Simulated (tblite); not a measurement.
# Geometry relaxation, with input and output: CH₁₂O₂Si₅ (part 1 of 3)

- system: CH₁₂O₂Si₅
- method: GFN2-xTB geometry optimisation, gas phase (tblite 0.8.0)

It belongs to a series of runs on one base structure; here: constitutional isomer.

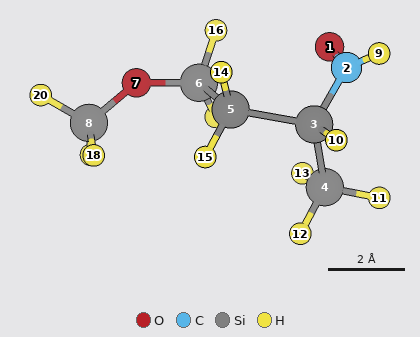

Fig. 1: The input geometry (ball-and-stick view, seen at a tilt; atoms are numbered from 1 in the order of the input).

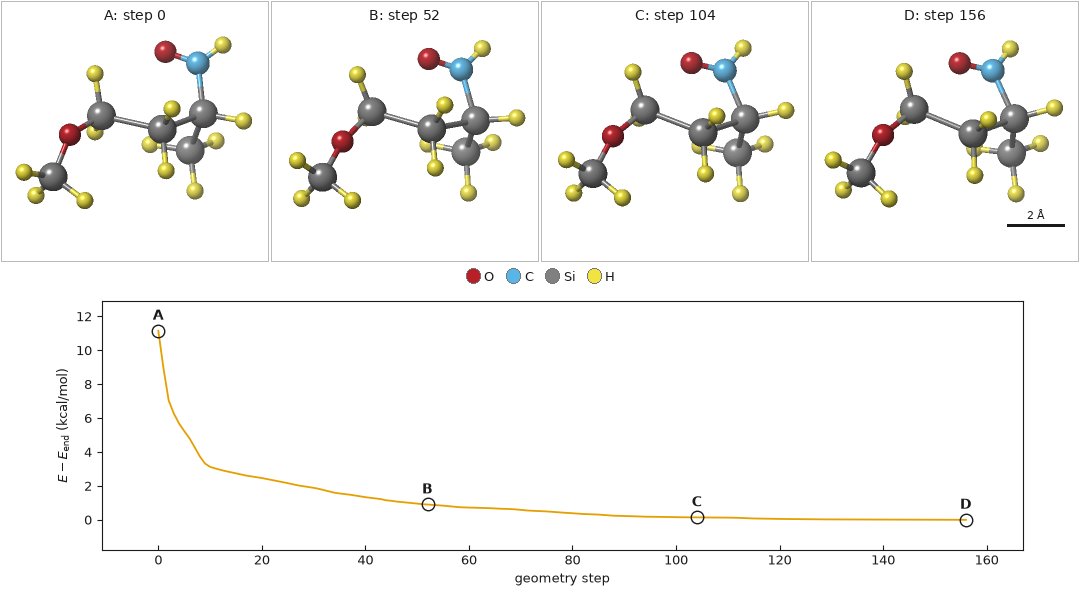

Fig. 2: Frames of the relaxation (ball-and-stick view, seen at a tilt) above the curves, on which the letters mark them (steps are counted from 0).

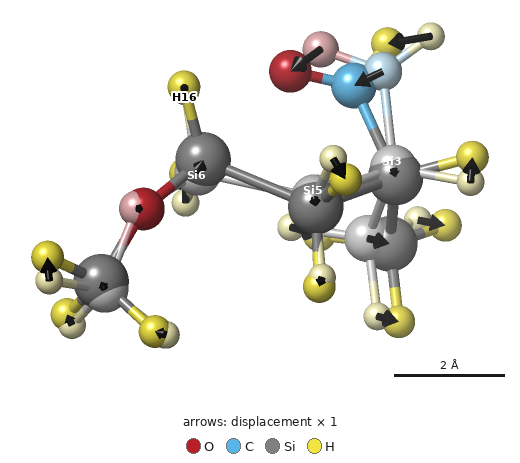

Fig. 3: Start (faint) and end (solid) with the displacements as black arrows, at true length (ball-and-stick view, seen at a tilt). The two geometries are laid on each other by the best rigid fit. After 156 geometry steps the energy has fallen by 11.2 kcal/mol. The largest force component goes from 1.4 to 0.006 eV/Å. H9 moves most after the best rigid fit: 0.94 Å. By element the largest moves are H 0.94 Å, O 0.85 Å, C 0.59 Å, Si 0.44 Å. Among the contacts that change: C2–Si3 1.844 → 1.907 Å, Si3–Si5 2.269 → 2.329 Å, Si3–Si4 2.281 → 2.330 Å, O7–Si8 1.653 → 1.609 Å. Among the angles that change: Si6–O7–Si8 139.9° → 157.0°, C2–Si3–Si5 110.4° → 97.7°, Si5–Si3–H10 110.1° → 122.6°. (Atoms are counted from 1 in the order of the input.)

The input that produced these results follows, with the program's output.

**Input**
```
{"job": {"kind": "relax", "xc": "GFN2-xTB", "basis": "xTB"}, "charge": 0, "multiplicity": 1}
O     -2.267800    -0.143200     2.108700
C     -2.812600     0.683600     1.366300
Si    -2.096800     0.931800    -0.314600
Si    -2.414400    -0.969200    -1.534800
Si     0.131700     1.333500    -0.171800
Si     1.133400    -0.411800     0.936500
O      2.788800    -0.324300     0.790400
Si     3.970100    -0.519900    -0.348900
H     -3.680100     1.274900     1.666300
H     -2.787600     2.081700    -0.993000
H     -3.866800    -1.287500    -1.639700
H     -1.879900    -0.797700    -2.898600
H     -1.721900    -2.134100    -0.904700
H      0.391200     2.635800     0.501500
H      0.690200     1.461000    -1.554400
H      0.797800    -0.371300     2.394000
H      0.683700    -1.693600     0.358300
H      3.716000     0.417600    -1.466700
H      3.921400    -1.907300    -0.872100
H      5.298300    -0.249100     0.249000
```

The first line tells a small driver script what to run in tblite; the rest is the geometry in Å.

Launched with:
```bash
OMP_NUM_THREADS=1 python <driver script> task.json out
```

**Output**
```
step      E/eV     max force
  0    -682.05671    1.818
  1    -682.15319    1.870
  2    -682.23491    0.578
  3    -682.26861    0.451
  4    -682.29390    0.469
  5    -682.31313    0.375
  6    -682.33143    0.346
  7    -682.35423    0.460
  8    -682.37795    0.563
  9    -682.39607    0.395
 10    -682.40500    0.193
 11    -682.40897    0.191
 12    -682.41259    0.161
 13    -682.41583    0.157
 14    -682.41866    0.126
 15    -682.42151    0.173
 16    -682.42453    0.173
 17    -682.42727    0.165
 18    -682.42934    0.113
 19    -682.43123    0.105
 20    -682.43352    0.148
 21    -682.43613    0.175
 22    -682.43880    0.182
 23    -682.44138    0.134
 24    -682.44389    0.132
 25    -682.44659    0.172
 26    -682.44961    0.156
 27    -682.45239    0.099
 28    -682.45458    0.130
 29    -682.45651    0.119
 30    -682.45858    0.132
 31    -682.46120    0.162
 32    -682.46450    0.164
 33    -682.46802    0.137
 34    -682.47100    0.120
 35    -682.47299    0.088
 36    -682.47444    0.115
 37    -682.47612    0.135
 38    -682.47819    0.125
 39    -682.48042    0.128
 40    -682.48249    0.107
 41    -682.48410    0.128
 42    -682.48566    0.153
 43    -682.48747    0.112
 44    -682.49051    0.141
 45    -682.49176    0.133
 46    -682.49368    0.101
 47    -682.49496    0.109
 48    -682.49622    0.103
 49    -682.49759    0.245
 50    -682.49892    0.164
 51    -682.50046    0.073
 52    -682.50122    0.068
 53    -682.50219    0.109
 54    -682.50304    0.125
 55    -682.50414    0.105
 56    -682.50542    0.090
 57    -682.50684    0.095
 58    -682.50795    0.079
 59    -682.50862    0.048
 60    -682.50898    0.035
 61    -682.50922    0.044
 62    -682.50950    0.052
 63    -682.50996    0.058
 64    -682.51063    0.074
 65    -682.51139    0.064
 66    -682.51200    0.052
 67    -682.51245    0.085
 68    -682.51289    0.054
 69    -682.51369    0.076
 70    -682.51504    0.099
 71    -682.51626    0.118
 72    -682.51712    0.103
 73    -682.51764    0.067
 74    -682.51815    0.050
 75    -682.51893    0.076
 76    -682.51994    0.105
 77    -682.52098    0.123
 78    -682.52189    0.111
 79    -682.52268    0.085
 80    -682.52358    0.090
 81    -682.52461    0.078
 82    -682.52543    0.067
 83    -682.52594    0.061
 84    -682.52638    0.054
 85    -682.52702    0.066
 86    -682.52797    0.094
 87    -682.52909    0.092
 88    -682.52995    0.055
 89    -682.53041    0.038
 90    -682.53067    0.038
 91    -682.53099    0.054
 92    -682.53145    0.061
 93    -682.53200    0.058
 94    -682.53240    0.032
 95    -682.53256    0.030
 96    -682.53265    0.029
 97    -682.53278    0.042
 98    -682.53300    0.056
 99    -682.53336    0.051
100    -682.53369    0.035
101    -682.53385    0.033
102    -682.53393    0.030
103    -682.53401    0.024
104    -682.53413    0.027
105    -682.53429    0.032
106    -682.53445    0.027
107    -682.53457    0.018
108    -682.53465    0.016
109    -682.53472    0.019
110    -682.53482    0.025
111    -682.53501    0.036
112    -682.53535    0.054
113    -682.53591    0.072
114    -682.53653    0.074
115    -682.53700    0.051
116    -682.53726    0.030
117    -682.53743    0.032
118    -682.53762    0.028
119    -682.53787    0.036
120    -682.53811    0.043
121    -682.53831    0.040
122    -682.53846    0.030
123    -682.53860    0.024
124    -682.53873    0.028
125    -682.53887    0.029
126    -682.53901    0.032
127    -682.53915    0.029
128    -682.53925    0.018
129    -682.53932    0.020
130    -682.53936    0.022
131    -682.53941    0.022
132    -682.53946    0.021
133    -682.53952    0.014
134    -682.53957    0.021
135    -682.53963    0.026
136    -682.53970    0.032
137    -682.53977    0.029
138    -682.53983    0.017
139    -682.53987    0.017
140    -682.53992    0.017
141    -682.53996    0.021
142    -682.54000    0.018
143    -682.54002    0.016
144    -682.54005    0.018
145    -682.54009    0.018
146    -682.54014    0.013
147    -682.54018    0.011
148    -682.54021    0.013
149    -682.54023    0.012
150    -682.54026    0.012
151    -682.54029    0.012
152    -682.54033    0.016
153    -682.54038    0.017
154    -682.54041    0.016
155    -682.54043    0.012
156    -682.54045    0.007
```

**Trajectory as extended XYZ (Å, eV, eV/Å), 24 of the 157 frames kept, from step=0 to step=156**
```
20
Properties=species:S:1:pos:R:3:forces:R:3 step=0 energy=-682.05671
O    -2.2678   -0.1432    2.1087   -0.9670   1.1260  -0.6670
C    -2.8126    0.6836    1.3663    0.8140  -1.1180   1.1800
Si   -2.0968    0.9318   -0.3146   -0.1260   0.8270  -1.4260
Si   -2.4144   -0.9692   -1.5348   -0.3650  -0.8640  -0.1320
Si    0.1317    1.3335   -0.1718    1.0090   0.3710   0.0690
Si    1.1334   -0.4118    0.9365    0.3770  -0.0880   0.5570
O     2.7888   -0.3243    0.7904   -0.1820  -0.2090  -0.5410
Si    3.9701   -0.5199   -0.3489   -0.1600  -0.0310   0.1160
H    -3.6801    1.2749    1.6663   -0.2530  -0.0840   0.5050
H    -2.7876    2.0817   -0.9930   -0.0280  -0.2750   0.3420
H    -3.8668   -1.2875   -1.6397    0.4160  -0.0470  -0.0720
H    -1.8799   -0.7977   -2.8986   -0.0880  -0.0620   0.1820
H    -1.7219   -2.1341   -0.9047   -0.2840   0.3610  -0.2820
H     0.3912    2.6358    0.5015    0.0070  -0.1270  -0.2390
H     0.6902    1.4610   -1.5544   -0.2140   0.1330   0.2800
H     0.7978   -0.3713    2.3940    0.4600  -0.1120  -0.5390
H     0.6837   -1.6936    0.3583    0.1920   0.0570   0.1120
H     3.7160    0.4176   -1.4667   -0.0300  -0.1460   0.2830
H     3.9214   -1.9073   -0.8721   -0.0580   0.3190   0.2030
H     5.2983   -0.2491    0.2490   -0.5220  -0.0330   0.0690
20
Properties=species:S:1:pos:R:3:forces:R:3 step=7 energy=-682.35423
O    -2.3050   -0.1057    2.1116    0.3740  -0.2670   0.0250
C    -2.7911    0.6978    1.3495   -0.0810   0.0740  -0.0350
Si   -2.0615    0.9725   -0.3991   -0.3370   0.2840   0.0600
Si   -2.4491   -0.9959   -1.5490   -0.0930  -0.1270   0.0160
Si    0.2095    1.3471   -0.1482   -0.0790   0.2640  -0.1230
Si    1.1575   -0.4218    0.9479   -0.0050  -0.0300   0.2210
O     2.7727   -0.3630    0.7335    0.0390   0.0220   0.0650
Si    3.9560   -0.5271   -0.3620    0.0100  -0.0340   0.0010
H    -3.6798    1.2429    1.7180   -0.1390   0.2340  -0.2210
H    -2.8587    2.1074   -0.9584    0.1060  -0.2320   0.1680
H    -3.8711   -1.3424   -1.6735    0.0930  -0.0550  -0.0450
H    -1.8970   -0.8314   -2.8962   -0.0400  -0.0680  -0.0530
H    -1.7516   -2.1339   -0.9309   -0.1150   0.0850  -0.0660
H     0.4222    2.6708    0.4688    0.0810  -0.0120  -0.0480
H     0.6859    1.5114   -1.5405    0.0470   0.0700   0.0630
H     0.9191   -0.4024    2.3873    0.2230  -0.0390   0.0210
H     0.7263   -1.6961    0.3848   -0.0510  -0.1710  -0.0430
H     3.6961    0.4195   -1.4379   -0.0380   0.0880  -0.1040
H     3.9040   -1.8973   -0.8468    0.0030  -0.1330  -0.0740
H     5.2104   -0.2416    0.3126    0.0020   0.0470   0.1730
20
Properties=species:S:1:pos:R:3:forces:R:3 step=14 energy=-682.41866
O    -2.2557   -0.1002    2.0838   -0.0170   0.0790   0.0100
C    -2.7811    0.7021    1.3409    0.0260  -0.0390  -0.0480
Si   -2.0876    0.9872   -0.4097    0.0330   0.0990  -0.0070
Si   -2.4767   -0.9918   -1.5591   -0.0270   0.0060   0.0000
Si    0.2012    1.3727   -0.1447   -0.0300   0.0090   0.0090
Si    1.1536   -0.4284    0.9628   -0.0430   0.0400   0.0410
O     2.7649   -0.3712    0.7208   -0.0350   0.0270   0.0010
Si    3.9499   -0.5359   -0.3674    0.0030   0.0070   0.0230
H    -3.6812    1.2579    1.6878    0.0900  -0.0720   0.0170
H    -2.9088    2.1072   -0.9157   -0.0030  -0.0340   0.0010
H    -3.8724   -1.3925   -1.7089   -0.1190  -0.0090  -0.0200
H    -1.9270   -0.8690   -2.9071    0.0180   0.0190  -0.1230
H    -1.7926   -2.1254   -0.9451    0.0330  -0.0490   0.0780
H     0.4702    2.7016    0.4473   -0.0140  -0.0720   0.0160
H     0.7065    1.5620   -1.5250    0.0060  -0.0210   0.0390
H     1.0560   -0.4319    2.4175    0.0320   0.0000   0.0110
H     0.7308   -1.7186    0.4030   -0.0670   0.0190   0.0230
H     3.6855    0.4225   -1.4386    0.0240   0.0060  -0.0560
H     3.9055   -1.9096   -0.8593    0.0390  -0.0180  -0.0440
H     5.1537   -0.2281    0.3880    0.0520   0.0040   0.0320
20
Properties=species:S:1:pos:R:3:forces:R:3 step=20 energy=-682.43352
O    -2.2153   -0.0830    2.0850    0.0110   0.0770  -0.1170
C    -2.7583    0.6917    1.3241    0.0580  -0.0140   0.0720
Si   -2.0925    0.9930   -0.4357   -0.0110  -0.1460   0.0240
Si   -2.4961   -1.0019   -1.5823   -0.0070   0.0980   0.0200
Si    0.1871    1.3714   -0.1373    0.0080  -0.0360   0.0380
Si    1.1368   -0.4186    0.9841    0.0440  -0.0040  -0.0130
O     2.7444   -0.3556    0.7051    0.0110  -0.0450  -0.0710
Si    3.9505   -0.5326   -0.3579    0.0260   0.0140  -0.0520
H    -3.6582    1.2418    1.6750    0.0140  -0.0480  -0.0040
H    -2.9344    2.1036   -0.9099   -0.0350   0.0400  -0.0390
H    -3.8999   -1.3976   -1.7263   -0.0010   0.0100  -0.0100
H    -1.9469   -0.8748   -2.9378   -0.0210  -0.0400   0.0140
H    -1.8095   -2.1143   -0.9216   -0.0200   0.0080  -0.0270
H     0.4796    2.6839    0.4628   -0.0330   0.0510   0.0650
H     0.7197    1.5619   -1.5013    0.0320  -0.0230  -0.0570
H     1.1115   -0.4380    2.4390   -0.0390   0.0170   0.0550
H     0.6863   -1.7023    0.4286   -0.0310   0.0110   0.0380
H     3.7064    0.4078   -1.4535    0.0280   0.0230   0.0120
H     3.9341   -1.8986   -0.8831    0.0020   0.0110   0.0550
H     5.1495   -0.2271    0.4144   -0.0360  -0.0070  -0.0030
20
Properties=species:S:1:pos:R:3:forces:R:3 step=27 energy=-682.45239
O    -2.1026   -0.0417    2.0542    0.0930  -0.0290   0.0020
C    -2.7115    0.6878    1.3000    0.0250  -0.0320   0.0840
Si   -2.0980    0.9888   -0.4711    0.0950   0.0240  -0.0110
Si   -2.5395   -0.9867   -1.6098    0.0120  -0.0770  -0.0580
Si    0.1812    1.3698   -0.1167    0.0230  -0.0200   0.0020
Si    1.1344   -0.4074    1.0260   -0.0680  -0.0040  -0.0530
O     2.7168   -0.3771    0.6316   -0.0400  -0.0130   0.0370
Si    3.9679   -0.5218   -0.3800   -0.0330  -0.0260   0.0320
H    -3.6268    1.1866    1.6736   -0.0820   0.0170   0.0030
H    -2.9680    2.0874   -0.9213   -0.0270   0.0710  -0.0540
H    -3.9408   -1.3926   -1.7603   -0.0040   0.0390   0.0160
H    -1.9923   -0.9167   -2.9714   -0.0150   0.0060   0.0370
H    -1.8594   -2.0867   -0.9221   -0.0230  -0.0220  -0.0270
H     0.4494    2.6744    0.5225   -0.0520   0.0130  -0.0430
H     0.7519    1.5415   -1.4753   -0.0090   0.0340   0.0610
H     1.1641   -0.4285    2.4852    0.0180   0.0460  -0.0380
H     0.6017   -1.6737    0.5065    0.0220  -0.0360   0.0380
H     3.7630    0.4248   -1.4779    0.0280   0.0090   0.0230
H     3.9786   -1.8942   -0.8774    0.0160  -0.0370  -0.0320
H     5.1248   -0.2233    0.4552    0.0210   0.0360  -0.0190
20
Properties=species:S:1:pos:R:3:forces:R:3 step=34 energy=-682.47100
O    -1.9520    0.0065    2.0238    0.0090   0.0310   0.0500
C    -2.6492    0.6801    1.2928   -0.0420  -0.0330  -0.0880
Si   -2.0965    0.9996   -0.5006   -0.0010   0.0490  -0.0550
Si   -2.5743   -0.9794   -1.6334    0.0060  -0.0770  -0.0300
Si    0.1752    1.3705   -0.0926   -0.0640   0.0450  -0.0910
Si    1.1049   -0.4120    1.0420    0.0260  -0.0190   0.0300
O     2.6693   -0.4222    0.5763    0.0200  -0.0360  -0.0250
Si    3.9650   -0.5348   -0.3787    0.0490   0.0140   0.0020
H    -3.6030    1.0932    1.6837    0.0450  -0.0460   0.0360
H    -2.9845    2.0933   -0.9623    0.0600  -0.0620   0.0510
H    -3.9875   -1.3519   -1.7775    0.0190   0.0470   0.0280
H    -2.0355   -0.9549   -3.0002   -0.0090   0.0430   0.0480
H    -1.9232   -2.1008   -0.9483   -0.0320   0.0110  -0.0160
H     0.3722    2.6870    0.5460   -0.0030   0.0000   0.0030
H     0.7914    1.5593   -1.4239    0.0100   0.0450  -0.0140
H     1.2196   -0.3699    2.4945   -0.0190   0.0350   0.0300
H     0.5370   -1.6945    0.6109    0.0110  -0.0140   0.0000
H     3.8360    0.4388   -1.4643   -0.0770  -0.0190  -0.0160
H     4.0293   -1.9036   -0.8871   -0.0130   0.0130  -0.0040
H     5.1007   -0.1935    0.4704    0.0070  -0.0260   0.0620
20
Properties=species:S:1:pos:R:3:forces:R:3 step=41 energy=-682.48410
O    -1.8429    0.0572    2.0082   -0.1040   0.0450  -0.0600
C    -2.6099    0.6521    1.2744    0.0970   0.0080   0.0520
Si   -2.0917    0.9840   -0.5330   -0.0370   0.0790   0.0750
Si   -2.5929   -0.9893   -1.6477   -0.0160  -0.0130   0.0000
Si    0.1664    1.3771   -0.1074    0.0660   0.0030  -0.0200
Si    1.0909   -0.4066    1.0488    0.0700  -0.0070   0.0300
O     2.6420   -0.4777    0.5346    0.0010   0.0110   0.0210
Si    3.9772   -0.5390   -0.3707   -0.0530  -0.0080   0.0200
H    -3.5795    1.0031    1.6911    0.0730  -0.0680  -0.0590
H    -2.9774    2.0878   -0.9699    0.0230  -0.0720   0.0440
H    -4.0212   -1.2916   -1.7675   -0.0280  -0.0140  -0.0130
H    -2.0577   -0.9485   -3.0108    0.0000  -0.0070  -0.0230
H    -1.9759   -2.1299   -0.9682   -0.0120  -0.0140  -0.0130
H     0.3117    2.6909    0.5550    0.0060  -0.0320   0.0070
H     0.8251    1.6112   -1.4109   -0.0150   0.0200  -0.0170
H     1.2369   -0.2999    2.5015   -0.0160   0.0170  -0.0790
H     0.5132   -1.7101    0.6841    0.0080   0.0820   0.0130
H     3.8309    0.4334   -1.4589   -0.0100  -0.0190   0.0410
H     4.0597   -1.9016   -0.8982    0.0380   0.0290   0.0170
H     5.0897   -0.1920    0.5167   -0.0890  -0.0390  -0.0360
20
Properties=species:S:1:pos:R:3:forces:R:3 step=47 energy=-682.49496
O    -1.7129    0.1169    1.9857    0.0340  -0.0450   0.0930
C    -2.5336    0.6328    1.2533   -0.0100  -0.0330  -0.0290
Si   -2.0706    0.9790   -0.5605   -0.0260  -0.0460  -0.0390
Si   -2.6346   -0.9905   -1.6705   -0.0160   0.0530   0.0460
Si    0.1810    1.3823   -0.1244    0.0520   0.0470   0.0150
Si    1.0895   -0.3833    1.0661   -0.0620   0.0320  -0.0080
O     2.6060   -0.5380    0.4878    0.0100  -0.0150   0.0390
Si    3.9700   -0.5476   -0.3644    0.0000  -0.0360  -0.0320
H    -3.5313    0.8771    1.6693   -0.0080   0.0040  -0.0070
H    -2.9955    2.0608   -0.9534   -0.0060   0.0010   0.0060
H    -4.0746   -1.2470   -1.7809    0.0100  -0.0040  -0.0180
H    -2.1013   -0.9614   -3.0341   -0.0080  -0.0130  -0.0290
H    -2.0562   -2.1547   -0.9974   -0.0030  -0.0100  -0.0080
H     0.2606    2.6786    0.5800    0.0270   0.0080   0.0110
H     0.8621    1.6790   -1.4009   -0.0050  -0.0020  -0.0400
H     1.2888   -0.2215    2.5024   -0.0040   0.0430   0.0190
H     0.4693   -1.6811    0.7853   -0.0430  -0.0050  -0.0270
H     3.8285    0.4285   -1.4458    0.0110   0.0340   0.0160
H     4.1229   -1.8945   -0.9058    0.0100  -0.0490  -0.0100
H     5.0272   -0.2048    0.5798    0.0380   0.0330   0.0010
20
Properties=species:S:1:pos:R:3:forces:R:3 step=54 energy=-682.50304
O    -1.6923    0.1100    2.0162   -0.0670   0.0250  -0.1030
C    -2.5066    0.6009    1.2573    0.0400  -0.0110   0.0840
Si   -2.0520    0.9672   -0.5561    0.0380  -0.0440  -0.0100
Si   -2.6424   -0.9901   -1.6714   -0.0070   0.0280   0.0140
Si    0.2043    1.4038   -0.1468   -0.0290   0.0250   0.0040
Si    1.0830   -0.3647    1.0615    0.0140   0.0050  -0.0210
O     2.6086   -0.5656    0.5132   -0.0090  -0.0310  -0.0100
Si    3.9626   -0.5661   -0.3588   -0.0020   0.0040   0.0190
H    -3.5187    0.8371    1.6463    0.0290  -0.0350   0.0250
H    -2.9935    2.0428   -0.9297   -0.0020  -0.0070   0.0190
H    -4.0848   -1.2308   -1.7865    0.0050   0.0010  -0.0060
H    -2.1158   -0.9587   -3.0378    0.0000  -0.0110  -0.0300
H    -2.0789   -2.1715   -1.0152   -0.0020  -0.0010  -0.0020
H     0.2721    2.6857    0.5866    0.0360   0.0070  -0.0470
H     0.8624    1.7123   -1.4358   -0.0140  -0.0040   0.0380
H     1.2735   -0.1619    2.4937   -0.0100   0.0100   0.0160
H     0.4456   -1.6561    0.7839   -0.0330   0.0200  -0.0030
H     3.8084    0.4321   -1.4202    0.0030  -0.0170   0.0010
H     4.1396   -1.9100   -0.9096   -0.0330   0.0290   0.0150
H     5.0196   -0.2058    0.5805    0.0440   0.0070  -0.0040
```

Cost: the GFN2-xTB geometry optimisation behind this (20 atoms in its input) took 3.5 s (wall time) on one thread of Intel Xeon at 2.7 GHz, with a peak memory of 0.18 GiB. The host was shared, so the time is rough.
